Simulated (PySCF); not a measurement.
## Run report: Xe, atomic calculation

System: Xe, configuration 1s2 2s2 2p6 3s2 3p6 3d10 4s2 4p6 4d10 5s2 5p5 6s1, multiplicity 3.
Method: unrestricted LDA, aug-cc-pwCVDZ-PP with ECP28, scalar-relativistic core potential (PySCF).

## The input
```python
from pyscf import gto, scf, dft, mp, cc
mol = gto.M(atom="Xe 0 0 0", charge=0, spin=2, symmetry="D2h",
            basis="aug-cc-pwCVDZ-PP",
            ecp="aug-cc-pwCVDZ-PP")
mf = dft.UKS(mol, xc="LDA,VWN")
mf.irrep_nelec = {'Ag': (5, 4), 'B1g': (1, 1), 'B2g': (1, 1), 'B3g': (1, 1), 'B1u': (2, 2), 'B2u': (2, 2), 'B3u': (2, 1)}
mf.kernel()
```

The script is an equivalent of what the driver set up; the driver started from orbitals of its own, so the log can be shorter than this script's would be, and it computed the properties (radii, ⟨L²⟩, response) afterwards. It held the occupations shell by shell, which the script's counts by irreducible representation don't always enforce.

## Log (extracts)
```
damping factor = 0
level_shift factor = 0
DIIS = <class 'pyscf.scf.diis.CDIIS'>
diis_start_cycle = 1
diis_space = 10
diis_damp = 0
SCF conv_tol = 1e-09
SCF conv_tol_grad = None
number electrons alpha = 14  beta = 12
XC functionals = LDA,VWN
    P. A. M. Dirac.,  Math. Proc. Cambridge Philos. Soc. 26, 376 (1930)
    F. Bloch.,  Z. Phys. 57, 545 (1929)
    S. H. Vosko, L. Wilk, and M. Nusair.,  Can. J. Phys. 58, 1200 (1980)
cycle= 1 E= -328.584188428465  delta_E= -0.0113  |g|= 0.0655  |ddm|= 1.33
cycle= 2 E= -328.584720765648  delta_E= -0.000532  |g|= 0.0322  |ddm|= 0.186
cycle= 3 E= -328.584847728496  delta_E= -0.000127  |g|= 0.00353  |ddm|= 0.0609
cycle= 4 E= -328.584851985174  delta_E= -4.26e-06  |g|= 0.000245  |ddm|= 0.0146
cycle= 5 E= -328.584852013792  delta_E= -2.86e-08  |g|= 6.6e-06  |ddm|= 0.00101
cycle= 6 E= -328.584852013844  delta_E= -5.15e-11  |g|= 5.5e-07  |ddm|= 6.28e-05
converged SCF energy = -328.584852013844  <S^2> = 2.0005  2S+1 = 3.0003333
```

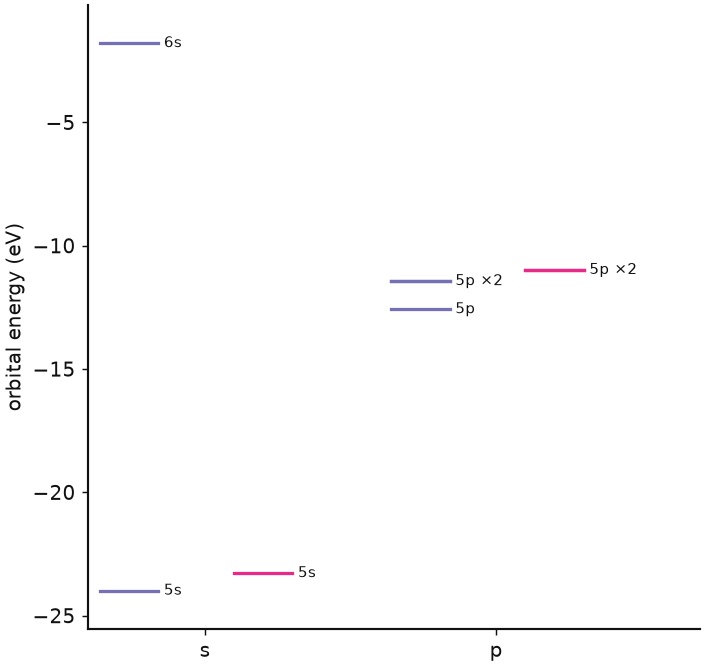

**Figure 1.** Orbital energies of the mean field, from the top down to −24.0 eV, by angular momentum, α spin at the left of each column and β at the right; ×n counts the orbitals under one label. Empty levels that the record names by l alone aren't drawn. The highest filled orbital is 6s α at −1.79 eV, the lowest empty one p β at −11.3 eV.

## Key numbers

```
                                                quantity                      value
                                                 outcome                  converged
total energy (valence electrons, under a core potential)        −328.584852 hartree
                                                    ⟨S²⟩                      2.001
                                                    ⟨L²⟩                       2.04
                                          SCF iterations                          6
                                                hardware  1 CPU thread, shared host
```

## Notes

The driver held the occupations shell by shell, and empty p levels lie below the filled 5p. This is not the ground configuration of the species.
